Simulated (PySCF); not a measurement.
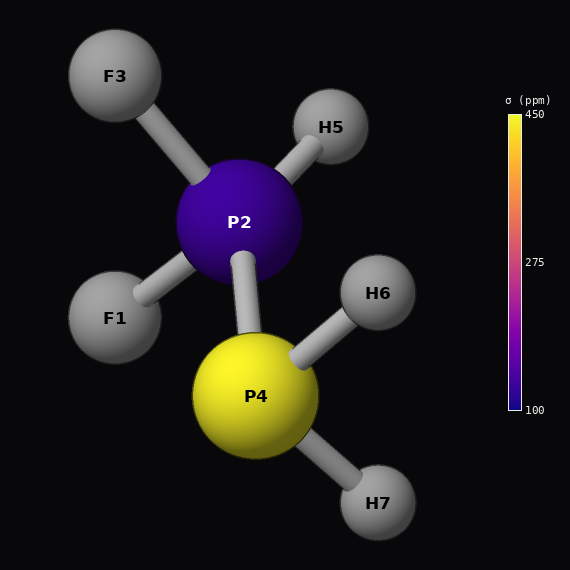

Atoms are coloured by their isotropic NMR shieldings (P only, the others grey). State: charge +1, singlet. The geometry was computed by an optimisation with GFN2-xTB. No frequency run is at hand to confirm it as a minimum. Method: GIAO PBE0/pcSseg-1 NMR shielding, non-relativistic, gas phase (PySCF 2.14.0).

List the isotropic NMR shieldings of the P atoms.

```json
{"atom": "P2", "σ (ppm)": "134.2"}
{"atom": "P4", "σ (ppm)": "440.0"}
```

The geometry is semi-empirical. Around P such bond lengths and angles can be off by a tenth of an ångström or more and by several degrees, and values that hang on the shape move with them.

The PBE0/pcSseg-1 NMR shielding run behind this (7 atoms in its input) took 17 s (wall time) on one thread (processor not recorded).
